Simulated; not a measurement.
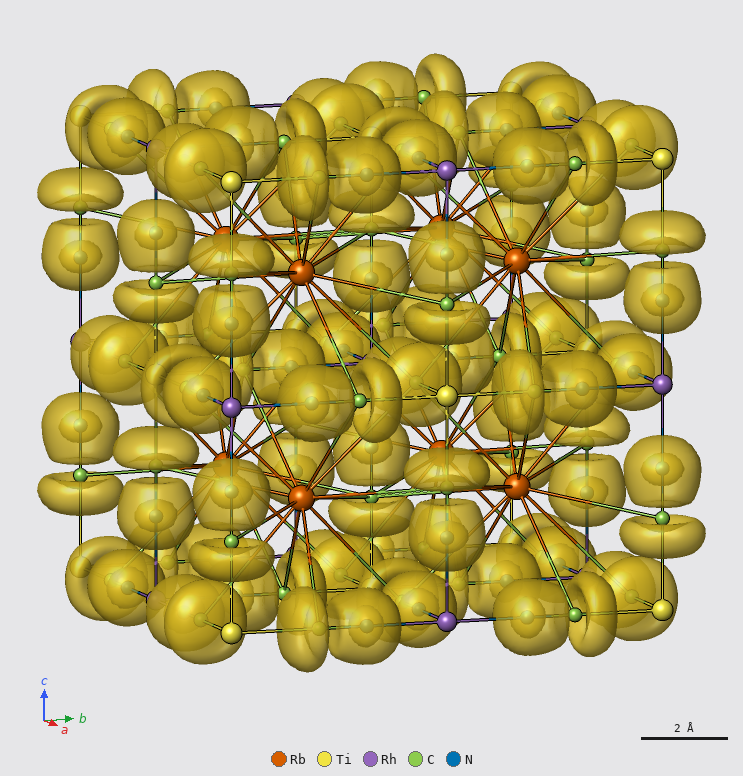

Figure 1: Rb$_{2}$TiRhC$_{6}$N$_{6}$. Isosurface of the ELF at 0.7 (yellow), seen slightly off an axis. Only the valence region is drawn (cores and ρ < 0.01 e/Å³ removed). Sticks mark near contacts.

Space group Fm-3m; a structure generated by program, which may or may not match a known phase; spin-polarised.

Level of theory: DFT PBE, scalar-relativistic, plane waves, PAW.

Core electrons are frozen (PAW), and the valence fields are smoothed inside the atomic spheres.

Input

```
crystal:
  lattice:
    - [0.0, 5.3356584833, 5.3356584833]
    - [5.3356584833, 0.0, 5.3356584833]
    - [5.3356584833, 5.3356584833, 0.0]
  atoms:
    - { symbol: Rb, position: [0.25, 0.25, 0.25] }
    - { symbol: Rb, position: [0.75, 0.75, 0.75] }
    - { symbol: Ti, position: [0.0, 0.0, 0.0], spin: 1.09 }
    - { symbol: Rh, position: [0.5, 0.5, 0.5] }
    - { symbol: C, position: [0.7968397158, 0.2031602842, 0.2031602842] }
    - { symbol: C, position: [0.2031602842, 0.7968397158, 0.2031602842] }
    - { symbol: C, position: [0.2031602842, 0.2031602842, 0.7968397158] }
    - { symbol: C, position: [0.2031602842, 0.7968397158, 0.7968397158] }
    - { symbol: C, position: [0.7968397158, 0.2031602842, 0.7968397158] }
    - { symbol: C, position: [0.7968397158, 0.7968397158, 0.2031602842] }
    - { symbol: "N", position: [0.685984949, 0.314015051, 0.314015051] }
    - { symbol: "N", position: [0.314015051, 0.685984949, 0.314015051] }
    - { symbol: "N", position: [0.314015051, 0.314015051, 0.685984949] }
    - { symbol: "N", position: [0.314015051, 0.685984949, 0.685984949] }
    - { symbol: "N", position: [0.685984949, 0.314015051, 0.685984949] }
    - { symbol: "N", position: [0.685984949, 0.685984949, 0.314015051] }
basis:
  ecutwfc: 420
kpoints:
  mp_grid: { grid: [6, 6, 6] }
hamiltonian:
  xc: pbe
scf:
  occupations: { method: gaussian, width: 0.02 }
output:
  forces: true
  stress: true
  eigenvalues: true
  populations: true
  write_density: true
  write_potential: true
  elf: true
  volumetric_format: npy
magnetization:
  spin_polarized: true
relax:
  adjacent_minimum: "off"
  f_tol: 0.01
  max_steps: 80
  cell: { stress_tol: 0.05 }
```

Launched as:

```sh
dft run input.yaml --threads 1 --pin off --max-ram 2560MiB --backend cpu --events-out ev --progress --plain --runs-dir out
```

Below, planes, directions and counts refer to the conventional cell (a = 10.67 Å, b = 10.67 Å, c = 10.67 Å, α = 90.00°, β = 90.00°, γ = 90.00°).

Where are the electrons localised?

Answer. At this value the surface marks out 24 lobes of the valence shell of C pointing towards Ti (polar bonds) and 24 regions on N in which the atom's valence shell and bonds are merged, counted in one cell of 64 atoms. Regions shared between cells count once.

Values along some short contacts:
C–N (1.18 Å): the ELF peaks at about 0.85 between the atoms. Rh–N (1.99 Å): the ELF peaks at about 0.90 in the valence shell of N, 0.6 Å from its nucleus, and is about 0.20 at the midpoint.

Cost: the PBE cell relaxation behind this (16 atoms in its input) took 95 s of wall time on one thread of Intel Xeon 6975P-C (Granite Rapids), with a peak memory of 1 GiB. The host was shared, so the time is rough. The program was a development build.
